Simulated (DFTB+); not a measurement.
## Geometry relaxation of CH4BFOSi

- system: CH4BFOSi
- method: GFN2-xTB, R-SCC, dispersion built in (DFTB+ 25.1)

The geometry comes from this level: GFN2-xTB.

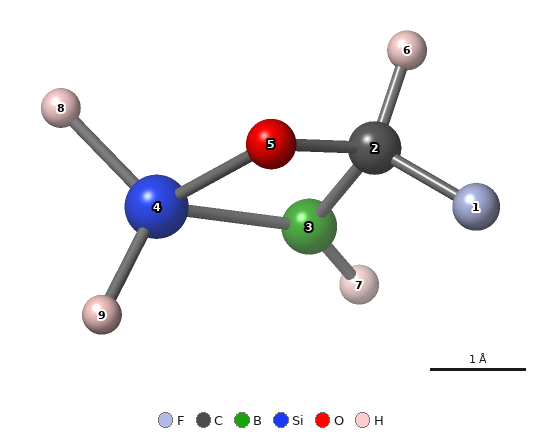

*The input geometry (ball-and-stick view, seen at a tilt; atoms are numbered from 1 in the order of the input).*

Input file (dftb_in.hsd):
```
Geometry = GenFormat {
  9 C
  F C B Si O H
     1  1     -0.297120      2.143560     -0.504260
     2  2     -0.071860      0.804840     -0.742670
     3  3      1.110440      0.150140      0.104670
     4  4     -0.310060     -1.069280      0.700180
     5  5     -1.145540      0.051090     -0.226850
     6  6     -0.055900      0.708970     -1.840360
     7  6      2.153130      0.608070      0.333210
     8  6     -0.544440     -2.390020      0.112890
     9  6     -0.838650     -1.007360      2.063200
}
Driver = GeometryOptimisation {
  Optimiser = Rational {}
  MaxSteps = 100
  Convergence = {
    GradElem = 0.001
  }
  AppendGeometries = Yes
}
Hamiltonian = xTB {
  Method = "GFN2-xTB"
}
Analysis = {
  PrintForces = Yes
}
Options = {
  WriteResultsTag = Yes
}
InputVersion = 25.1
```

Launched with:
```bash
dftb+ > run.log
```

Output:
```
|  DFTB+ development version (commit: a23bfb2)

Reading input file 'dftb_in.hsd'
Parser version: 14

--------------------------------------------------------------------------------

Processed input in HSD format written to 'dftb_pin.hsd'

Starting initialization...
--------------------------------------------------------------------------------
OpenMP threads:              1
Chosen random seed:          261793068
Current stacksize:           unlimited
Mode:                        Geometry optimisation relaxation
Self consistent charges:     Yes
SCC-tolerance:                 0.100000E-04
Max. scc iterations:                    100
Shell resolved Hubbard:      Yes
Spin polarisation:           No
Nr. of up electrons:            14.000000
Nr. of down electrons:          14.000000
Periodic boundaries:         No
Electronic solver:           Relatively robust
Mixer:                       Broyden mixer
Mixing parameter:                  0.200000
Nr. of chrg. vec. in memory:            100
Max. SCC-cycles:                        100
Max. nr. of geometry steps:             100
tblite library version:      0.3.0
-> parametrization:          GFN2-xTB
-> repulsion:                Yes
-> dispersion:               Yes
-> halogen bonding:          No
-> electrostatics:           Yes
   -> isotropic:             Yes
   -> anisotropic:           Yes
   -> third-order:           Yes
Electronic temperature:              0.950045E-03 H      0.258520E-01 eV
Initial charges:             Set automatically (system chrg:   0.000E+00)
Included shells:             F:  s, p
                             C:  s, p
                             B:  s, p
                            Si:  s, p, d
                             O:  s, p
                             H:  s
Extra options:
                             Mulliken analysis
                             Force calculation
Force type                   original

--------------------------------------------------------------------------------

***  Geometry step: 0

 iSCC Total electronic   Diff electronic      SCC error
    1   -0.15787372E+02    0.00000000E+00    0.14028920E+01
    2   -0.15929026E+02   -0.15787372E+02    0.10338996E+01
    3   -0.15968362E+02   -0.14165396E+00    0.50422101E+00
    4   -0.16006713E+02   -0.39335873E-01    0.36803761E+00
    5   -0.16008569E+02   -0.38350909E-01    0.19790605E+00
    6   -0.16009661E+02   -0.18561199E-02    0.10430473E+00
    7   -0.16011475E+02   -0.10922038E-02    0.49038038E-01
    8   -0.16012483E+02   -0.18141145E-02    0.21620727E-01
    9   -0.16012590E+02   -0.10080722E-02    0.10092050E-01
   10   -0.16012489E+02   -0.10675506E-03    0.39125007E-02
   11   -0.16012510E+02    0.10147936E-03    0.23067819E-02
   12   -0.16012494E+02   -0.21471668E-04    0.16345950E-02
   13   -0.16012487E+02    0.16074920E-04    0.58346794E-03
   14   -0.16012482E+02    0.70211320E-05    0.57691662E-04
   15   -0.16012482E+02    0.46001936E-05    0.27998104E-04
   16   -0.16012482E+02    0.20538899E-06    0.50913460E-05

Total Energy:                      -15.9281124054 H         -433.4260 eV
Extrapolated to 0K:                -15.9281124054 H         -433.4260 eV
Total Mermin free energy:          -15.9281124054 H         -433.4260 eV
Force related energy:              -15.9281124054 H         -433.4260 eV

total energy  -1.5928112E+01 H       energy change -1.5928112E+01 H
gradient norm  5.8433775E-04 H/a0    max. gradient  2.8041256E-04 H/a0
step length    0.0000000E+00 a0      max. step      0.0000000E+00 a0

Geometry converged

--------------------------------------------------------------------------------
--------------------------------------------------------------------------------
SCC                                    +       0.01 ( 74.5%)       0.02 ( 88.9%)
--------------------------------------------------------------------------------
Missing                                +       0.00 ( 25.5%)       0.00 ( 11.1%)
Total                                  =       0.01 (100.0%)       0.03 (100.0%)
--------------------------------------------------------------------------------
```

File detailed.out:
```
Fermi distribution function

Geometry optimization step: 0

********************************************************************************
 iSCC Total electronic   Diff electronic      SCC error
   16   -0.16012482E+02    0.20538899E-06    0.50913460E-05
********************************************************************************

 Total charge:     0.00000000

 Atomic gross charges (e)
 Atom           Charge
    1      -0.25663011
    2       0.19022686
    3       0.18041260
    4       0.49267058
    5      -0.42941900
    6       0.02822809
    7      -0.06101929
    8      -0.07701975
    9      -0.06744997

Nr. of electrons (up):     28.00000000
Atom populations (up)
 Atom       Population
    1       7.25663011
    2       3.80977314
    3       2.81958740
    4       3.50732942
    5       6.42941900
    6       0.97177191
    7       1.06101929
    8       1.07701975
    9       1.06744997

l-shell populations (up)
 Atom Sh.   l       Population
    1   1   0       1.79999168
    1   2   1       5.45663843
    2   1   0       1.05533935
    2   2   1       2.75443379
    3   1   0       0.98775487
    3   2   1       1.83183253
    4   1   0       1.38404850
    4   2   1       1.84741102
    4   3   2       0.27586990
    5   1   0       1.71457885
    5   2   1       4.71484015
    6   1   0       0.97177191
    7   1   0       1.06101929
    8   1   0       1.07701975
    9   1   0       1.06744997

Orbital populations (up)
 Atom Sh.   l   m       Population  Label
    1   1   0   0       1.79999168  s
    1   2   1  -1       1.53577340  p_y
    1   2   1   0       1.96682766  p_z
    1   2   1   1       1.95403738  p_x
    2   1   0   0       1.05533935  s
    2   2   1  -1       0.72860756  p_y
    2   2   1   0       1.01184865  p_z
    2   2   1   1       1.01397758  p_x
    3   1   0   0       0.98775487  s
    3   2   1  -1       0.69670299  p_y
    3   2   1   0       0.42198139  p_z
    3   2   1   1       0.71314815  p_x
    4   1   0   0       1.38404850  s
    4   2   1  -1       0.56083112  p_y
    4   2   1   0       0.59463987  p_z
    4   2   1   1       0.69194003  p_x
    4   3   2  -2       0.12757545  d_xy
    4   3   2  -1       0.03258859  d_yz
    4   3   2   0       0.01194866  d_z2
    4   3   2   1       0.07601994  d_xz
    4   3   2   2       0.02773726  d_x2-y2
    5   1   0   0       1.71457885  s
    5   2   1  -1       1.52130306  p_y
    5   2   1   0       1.65746888  p_z
    5   2   1   1       1.53606821  p_x
    6   1   0   0       0.97177191  s
    7   1   0   0       1.06101929  s
    8   1   0   0       1.07701975  s
    9   1   0   0       1.06744997  s

Fermi level:                        -0.3576341070 H           -9.7317 eV
Band energy:                       -15.3577216443 H         -417.9049 eV
TS:                                  0.0000000000 H            0.0000 eV
Band free energy (E-TS):           -15.3577216443 H         -417.9049 eV
Extrapolated E(0K):                -15.3577216443 H         -417.9049 eV
Input / Output electrons (q):     28.0000000000     28.0000000000

Energy H0:                         -16.0663970522 H         -437.1889 eV
Energy SCC:                          0.0539148659 H            1.4671 eV
Total Electronic energy:           -16.0124821863 H         -435.7218 eV
Repulsive energy:                    0.0890003442 H            2.4218 eV
Total energy:                      -15.9281124054 H         -433.4260 eV
Extrapolated to 0:                 -15.9281124054 H         -433.4260 eV
Total Mermin free energy:          -15.9281124054 H         -433.4260 eV
Force related energy:              -15.9281124054 H         -433.4260 eV

Non-constrained calculation

SCC converged

Full geometry written in geo_end.{xyz|gen}

Total Forces
    1     -0.000002026327      0.000239362121      0.000064638249
    2      0.000171792793     -0.000195359654     -0.000166419300
    3     -0.000280412556     -0.000046895807      0.000086431190
    4      0.000099176122     -0.000099503161      0.000070267664
    5     -0.000148672503      0.000006002513      0.000002129353
    6     -0.000037133390      0.000022257972     -0.000053215377
    7      0.000188249365      0.000080293148      0.000023141539
    8     -0.000020067374     -0.000022092022     -0.000013401009
    9      0.000029093870      0.000015934891     -0.000013572308

Maximal derivative component:        0.280413E-03 au

Dipole moment:    0.91736904   -0.90055256   -0.00153853 au
Dipole moment:    2.33171971   -2.28897647   -0.00391056 Debye

Geometry converged
```

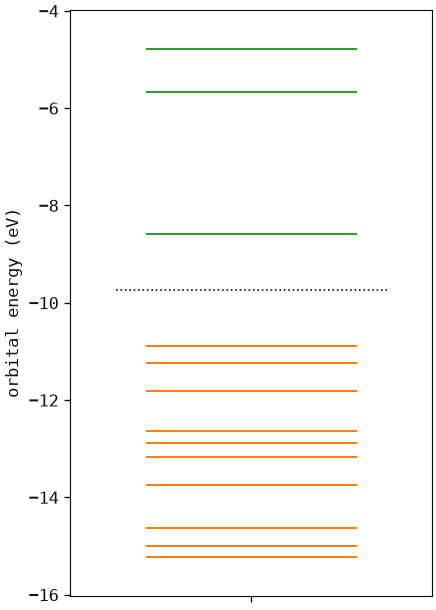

*Orbital energies near the frontier; the dotted line parts filled from empty levels, and levels within 0.02 eV of each other stand side by side.*

Highest filled −10.88 eV, lowest empty −8.58 eV, 2.30 eV apart.

Summary:

```json
{"quantity": "outcome", "value": "converged"}
{"quantity": "total energy", "value": "−15.928112 hartree"}
{"quantity": "basis functions", "value": "29"}
{"quantity": "largest force", "value": "0.016 eV/Å"}
{"quantity": "HOMO", "value": "−10.88 eV"}
{"quantity": "LUMO", "value": "−8.58 eV"}
{"quantity": "dipole moment", "value": "3.27 D"}
{"quantity": "hardware", "value": "1 thread of Intel Xeon (Granite Rapids), 32 GiB of memory available, shared host"}
{"quantity": "peak memory", "value": "0.072 GiB"}
```

Notes:

Settings chosen away from the usual ones: optimiser.

Cost: the DFTB+ run behind this (9 atoms in its input) took 0.06 s on one thread of Intel Xeon 6975P-C (Granite Rapids). The machine was shared with other jobs.
